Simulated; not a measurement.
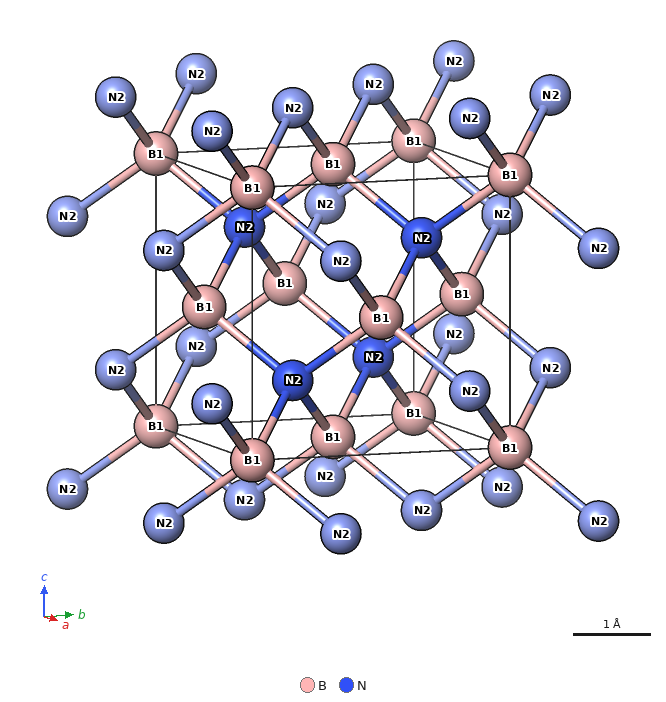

*The structure (ball-and-stick view of the cell 4 times as large as that of the calculation, set on its symmetry axes, seen slightly off an axis; neighbours outside the cell are drawn fainter; atoms are numbered from 1 in the order of the input). An atom can appear more than once, as a periodic image.*

Near neighbours in the periodic cell (some may lie outside the picture): B has 4 N at 1.56 Å; N has 4 B at 1.56 Å.

**Wannier-function calculation, with input and output: BN**

System: BN (F-43m, 2 atoms in the cell).
Method: DFT, PBE, plane waves, PAW, no spin polarisation.

The structure was built on a prototype by a generator. The geometry comes from this level: r2SCAN. It belongs to a series of runs on one base structure; here: loose tolerance. Figures and captions count atoms from 1; the log counts them from 0 in places.

**Input**
```yaml
crystal:
  lattice:
    - [0.0, 1.8048254535, 1.8048254535]
    - [1.8048254535, 0.0, 1.8048254535]
    - [1.8048254535, 1.8048254535, 0.0]
  atoms:
    - { symbol: B, position: [0.0, 0.0, 0.0] }
    - { symbol: "N", position: [0.25, 0.25, 0.25] }
kpoints:
  mp_grid: { grid: [10, 10, 10] }
  band_path:
    path:
      - [[0.0, 0.0, 0.0], [-0.5, -0.5, -4.764139539793e-34], [-0.375, -0.375, 0.25]]
      - [[-0.375, -2.979965921045e-17, 0.375], [0.0, 0.0, 0.0], [4.842786532631e-18, 4.842786532631e-18, 0.5], [-0.5, -0.25, 0.25], [-0.5, -0.5, -4.764139539793e-34]]
    npoints: 10
hamiltonian:
  xc: pbe
scf:
  occupations: { method: fixed }
  n_extra_bands: 6
output:
  forces: false
  stress: false
  eigenvalues: true
  wannier:
    kmesh: [8, 8, 8]
    projections: [{ species: "N", l: s, shell: 2 }, { species: "N", l: p, shell: 2 }]
    minimise: true
    write_hr: true
    conv_tol: 0.001
    max_iter: 1000
  write_density: true
  write_potential: true
  elf: true
  volumetric_format: npy
```

**File wannier.win**
```
! dft wannier90 interface
! projections by site (counted from 0) and shell: 1 2S, 1 2P
! states of the run's bands (counted from 1): 1-4
! their least projectability: 0.8376
num_bands = 4
num_wann  = 4
num_iter  = 2000
conv_tol = 1e-3
conv_window = 5
guiding_centres = true
write_hr = true

begin unit_cell_cart
Ang
                      0.0             1.8048254535             1.8048254535
             1.8048254535                      0.0             1.8048254535
             1.8048254535             1.8048254535                      0.0
end unit_cell_cart

begin atoms_frac
B                        0.0                      0.0                      0.0
N                       0.25                     0.25                     0.25
end atoms_frac

mp_grid = 8 8 8
```

Command:
```bash
dft run input.yaml --threads 4 --pin off --max-ram 3686MiB --backend cpu --events-out ev --progress --plain --runs-dir out
```

**Output**
```
scf.n_extra_bands = 6 over 4 filled bands (N_el = 8.0): the run solves 10 bands
Engine: dft, aarch64-unknown-linux-gnu
Pseudopotentials: kind: paw
Pseudopotential: B, paw, valence charge 3, recommended cutoff 420 eV (normal), B.paw
Pseudopotential: N, paw, valence charge 5, recommended cutoff 420 eV (normal), N.paw
Functional definition: PBE
  parameter kappa = 0.804
  parameter beta = 0.06672455060314922
  exchange = pbe_x(kappa = kappa, mu = beta*pi^2/3)
  correlation = pbe_c(beta = beta)
Crystal: 2 atoms, lattice volume = 11.758 Å³
Basis set: ecut = 420 eV, 259 PW (Γ)
Bands: 10, of which v1, the nominal top of the filled ones, is band 4 counted from 1 (3 counted from 0)
Symmetry: 24 space group operations
Space group: F-43m (ITA 216), of the structure as read, at distance tolerance 2.3e-5 Å
k-points: 47 of 1000 (time reversal used)
Non-local potential: B, projectors of the file, l = 0: 2, l = 1: 2, l = 2: 1
Non-local potential: N, projectors of the file, l = 0: 2, l = 1: 2, l = 2: 1
PAW form: soft (Blöchl's): semilocal exchange-correlation on the pseudo side does not see the compensation charge
PAW one-centre angular grid: B, 110 points (default); XC on 64 Gauss nodes
PAW one-centre angular grid: N, 110 points (default); XC on 64 Gauss nodes
Initial density: superposition of atomic densities (neutral atoms: chi_scale 0, normalization atom), corrected by the library's trained network
Initial wavefunctions: pseudopotential atomic-orbital guess
Functional: x = pbe(κ = 0.804, μ = 0.2195149727645171), c = pbe(β = 0.06672455060314922)
SCF iter   1: F=—  HF=-542.273532 eV  |F-HF|=—  |Δ(HF+E_count)|=         —  Δρ=1.53e-3  dr2=1.31e-4  ethr=1.77e-3  ⟨swp⟩=3.7  Hψ=2338  notcnv=0  defer=167
preconditioner: auto → none  [insulator: Δε(μ)=4.478 eV  Ē_g=23.645 eV  n_scr=0 (ndim 8)  ℏωp=30.6 eV  f_vac=0.000  ε∞_Penn≈2.7]
SCF iter   2: F=—  HF=-542.273664 eV  |F-HF|=—  |Δ(HF+E_count)|=   1.32e-4  Δρ=8.14e-4  dr2=2.14e-5  ethr=1.63e-6  ⟨swp⟩=2.1  Hψ=1088  notcnv=0  defer=176
SCF iter   3: F=—  HF=-542.273713 eV  |F-HF|=—  |Δ(HF+E_count)|=   4.92e-5  Δρ=3.40e-4  dr2=5.23e-6  ethr=2.68e-7  ⟨swp⟩=2.1  Hψ=574  notcnv=0  defer=125
iter 4 did not close the SCF: its close was put off for the readings that it lacked (scf_convergence_deferred on its scf_iter line)
SCF iter   4: F=-542.273726 eV  HF=-542.273726 eV  |F-HF|=2.02e-8  |Δ(HF+E_count)|=   1.31e-5  Δρ=2.09e-5  dr2=1.33e-8  ethr=6.54e-8  ⟨swp⟩=2.3  Hψ=572  notcnv=0  defer=147
iter 5 did not close the SCF: its close was put off for the readings that it lacked (scf_convergence_deferred on its scf_iter line)
SCF iter   5: F=-542.273726 eV  HF=-542.273726 eV  |F-HF|=2.84e-9  |Δ(HF+E_count)|=   2.25e-8  Δρ=5.64e-6  dr2=9.40e-10  ethr=1.66e-10  ⟨swp⟩=2.3  Hψ=548  notcnv=0  defer=147
SCF iter   6: F=-542.273726 eV  HF=-542.273726 eV  |F-HF|=5.68e-12  |Δ(HF+E_count)|=   3.15e-9  Δρ=6.95e-7  dr2=1.79e-11  ethr=1.18e-11  ⟨swp⟩=5.7  Hψ=2408  notcnv=0
SCF 1 converged in 6 iterations: F = -542.273726 eV  dr2 = 1.79e-11
  greatest PAW one-centre occupation: 0.787 electrons in one spin orbital (limit 2), on the N atom at site 1 (counted from 0), in its partial waves of l = 0
NSCF: frozen V_eff on 62 k-points
NSCF: frozen V_eff on 32 k-points
the Wannier pass solved 32 of the 512 points of its mesh, and has the states at the others by symmetry: states obtained by the crystal's operations at points that were solved too leave a residual of 3.95e-13 eV (read by the count's bands and the next), within 5.56e-6 eV
SCF converged after 6 iterations
Free energy (F): -542.273726 eV
Harris-Foulkes:  -542.273726 eV  (|F-HF|=5.68e-12)
Internal energy: -542.273726 eV  (E = F + TS)
E sigma→0 (E₀):  -542.273726 eV
Fermi energy:    11.251185 eV
--- Per-component energies (eV) ---
  E_band       = 26.837123
  E_kinetic    = 185.881381
  E_local      = -174.864244  (includes V_loc(G=0)·N_el)
  E_nonlocal   = 56.622732
  E_hartree    = 48.993472
  E_xc         = -93.512523
  E_vxc        = -116.316968  (∫ρ·V_xc dr)
  E_paw        = -206.478912  (= ΣΔE_a)
  E_vpaw       = -22.472832  (= ΣTr[D̂ρ^β])
  E_aug_tail   = 0.000104  (compensation charges beyond the density's cutoff)
  E_ewald      = -358.915735
  E_smearing   = -0.000000  (= −TS)
  E_closure    = 0.000000  (closes the sum)
  Σ components = -542.273726   (vs F -542.273726, Δ=0.00e0)
--- Band table (eV; the first three rows and the last of 47) ---
  k-point 0: bands = ["-9.0310", "11.2512", "11.2512", "11.2512", "20.1034", "20.1034", "20.1034", "21.6452", "36.0244", "39.0524"]
  k-point 1: bands = ["-8.7868", "9.9799", "10.9976", "10.9976", "20.3798", "20.4890", "20.4890", "22.4400", "35.7268", "36.4418"]
  k-point 2: bands = ["-8.0683", "7.2555", "10.4234", "10.4234", "20.7581", "21.2860", "21.2860", "24.1027", "34.9699", "34.9699"]
  k-point 46: bands = ["-3.1373", "3.3236", "4.6395", "4.8517", "20.0397", "24.3159", "25.4223", "27.3322", "30.7111", "37.0071"]
Wannier search: line search 1 of at most 1000: gauge-dependent spread (as the search counts it) 1.4619426 Å², largest recent change 1.7e-1 Å² and fall left 6.0e-5 Å² against conv_tol 1.0e-3 Å², 0 stops escaped
```

**File rho_z.tsv**
```
# z_ang	rho[e/angstrom^3]
# format = dft-planar-average/11
# lattice	0.000000000	1.804825453	1.804825453
# lattice	1.804825453	0.000000000	1.804825453
# lattice	1.804825453	1.804825453	0.000000000
# sites	2
# site	5	0.000000000	0.000000000	0.000000000
# site	7	0.902412727	0.902412727	0.902412727
0.000000	7.298526e-1
0.141800	9.008998e-1
0.283601	1.051816e0
0.425401	1.137816e0
0.567202	1.139472e0
0.709002	1.071698e0
0.850803	9.608745e-1
0.992603	8.225747e-1
1.134404	6.714020e-1
1.276204	5.330265e-1
1.418005	4.284975e-1
1.559805	3.616375e-1
1.701606	3.283886e-1
1.843406	3.243892e-1
1.985207	3.456468e-1
2.127007	3.918312e-1
2.268808	4.675102e-1
2.410608	5.795877e-1
```

**File v_z.tsv**
```
# z_ang	v_es[eV]	v_tot[eV]
# format = dft-planar-average/11
# xc	pbe
# density_cutoff_ev	1680
# datasets	B=:simpson_from_first_knot:soft	N=:simpson_from_first_knot:soft
# lattice	0.000000000	1.804825453	1.804825453
# lattice	1.804825453	0.000000000	1.804825453
# lattice	1.804825453	1.804825453	0.000000000
# sites	2
# site	5	0.000000000	0.000000000	0.000000000
# site	7	0.902412727	0.902412727	0.902412727
0.000000	-3.854277e0	-1.805460e1
0.141800	-5.723880e0	-2.057357e1
0.283601	-6.679227e0	-2.186234e1
0.425401	-6.473808e0	-2.170482e1
0.567202	-5.111985e0	-2.014980e1
0.709002	-2.880917e0	-1.751921e1
0.850803	-1.475404e-1	-1.418775e1
0.992603	2.849644e0	-1.042819e1
1.134404	5.932629e0	-6.492589e0
1.276204	8.707820e0	-2.853320e0
1.418005	1.061891e1	-1.844778e-1
1.559805	1.129931e1	9.962228e-1
1.701606	1.070288e1	5.626562e-1
1.843406	9.069186e0	-1.219095e0
1.985207	6.618272e0	-4.071108e0
2.127007	3.824371e0	-7.509269e0
2.268808	1.149184e0	-1.108108e1
2.410608	-1.439875e0	-1.470682e1
```

**File wannier.spreads.toml**
```
omega_i_ang2 = 2.44990233235346
omega_d_ang2 = 0.0009283733618576906
omega_od_ang2 = 0.36569607681551897
omega_total_ang2 = 2.8165267825308367
least_projectability = 0.8376419839228854
b_vectors_match_mmn = true
n_iter = 17
converged = true
rejected_fitted_steps = 1

[[wannier]]
r = [1.210853006210719, 1.2108529884549049, 0.5939724166818263]
spread = 0.704131648840923

[[wannier]]
r = [1.21085300055888, 0.5939724557472359, 1.2108530056234819]
spread = 0.704131692718458

[[wannier]]
r = [0.5939724330044116, 0.5939724431411731, 0.5939724827796476]
spread = 0.7041317075922464

[[wannier]]
r = [0.5939724664696054, 1.2108530208629156, 1.2108530031536258]
spread = 0.7041317333791786

[[curvature_check]]
after_line_search = 6
omega_tilde_before_ang2 = 1.4617207437380948
krylov_steps = 30
lowest_ritz_value_ang2 = -1.6920912800206473
residual_ang2 = 4.9218642345992105e-9
settled = true
first_negative_step = 3
curvature_along_ang2 = -0.20089070647491886
angle_rad = 1.1314482938127657
omega_tilde_after_ang2 = 1.3826860019450953
outcome = "escaped"

[[curvature_check]]
after_line_search = 17
omega_tilde_before_ang2 = 0.36662445017737666
krylov_steps = 16
lowest_ritz_value_ang2 = 0.8754602767997778
residual_ang2 = 8.498249369029603e-9
settled = true
outcome = "no-negative-curvature"
```

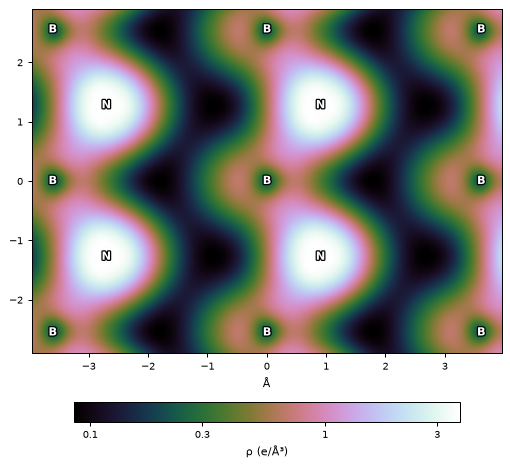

*Valence pseudo-density on the (011) plane of the conventional cell.*

B–N (1.56 Å): ρ is about 1.4 e/Å³ halfway. Away from the nuclei the density in this plane falls to 0.09 e/Å³ at its lowest. The fields are those of the smooth PAW valence density.

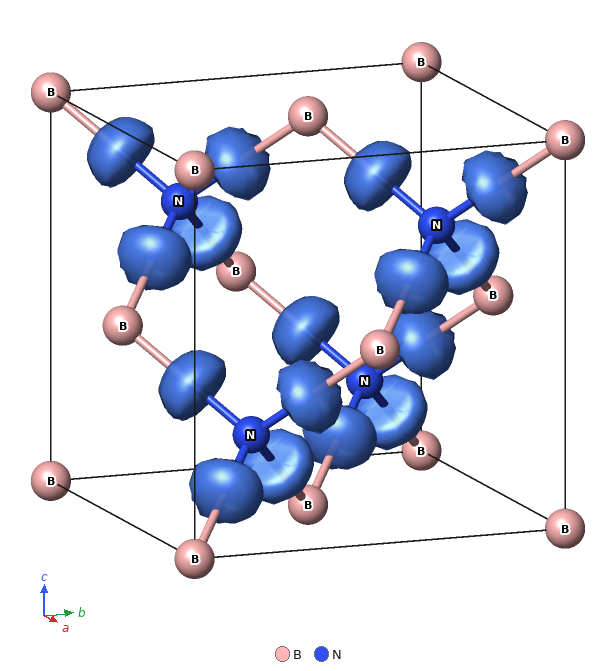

*Isosurface of the ELF at 0.85 (blue), seen slightly off an axis. Core shells and regions of very low density are left out. Sticks mark near contacts. The outline is the cell set on symmetry axes.*

Along the contacts the grid gives the following. B–N (1.56 Å): the ELF peaks at about 0.95 between the atoms (a polar covalent bond).

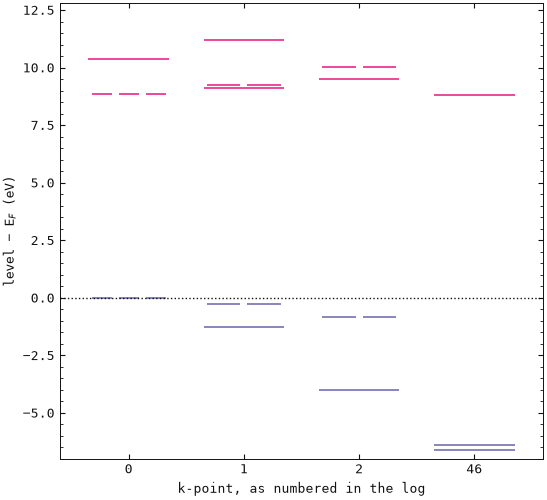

*Kohn–Sham levels near the Fermi level (dotted) at the few k-points that the log prints; levels within 0.02 eV of each other stand side by side.*

Among these points the highest filled and lowest empty levels are 8.79 eV apart; the gap on the full mesh, 4.48 eV, has an edge at a point that isn't printed.

**Key numbers**

- outcome: converged
- space group (tolerance 0.01 Å): F-43m (216)
- electrons treated: 8
- free energy: −542.2737 eV
- total spread of the Wannier functions: 2.817 Å²
- Fermi energy: 11.251 eV
- gap on the k-point mesh: 4.48 eV
- hardware: 4 threads of Arm Neoverse V1, 24 GiB of memory available, shared host
- wall time: 0.82 s (CPU time 2.3 s)
- peak memory: 0.25 GiB

**Notes**

Settings chosen away from the usual ones: loose tolerance.
